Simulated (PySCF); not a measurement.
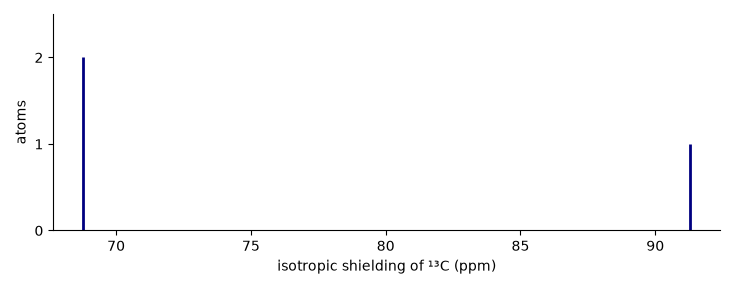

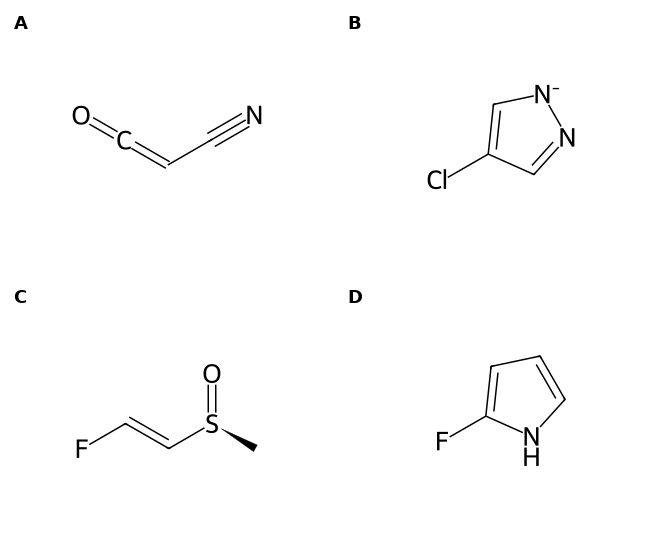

The sticks are computed shieldings of one of the molecules, for one fixed geometry (PBE0-D3(BJ)/def2-SVP) with near-equal lines merged to their mean. Low shielding means a high chemical shift. Method: GIAO PBE0/cc-pVDZ NMR shielding, non-relativistic, gas phase (PySCF 2.14.0).

Match the spectrum to a structure.

Answer. B, `Clc1cn[n-]c1`. Its 3 C atoms give lines at 68.8 (2 atoms), 91.3 ppm.

Cost: 4 timed runs behind this (PBE0/cc-pVDZ NMR shielding; inputs of 6 to 11 atoms) took 3.8 to 9.2 s of wall time each, on one thread (processor not recorded).
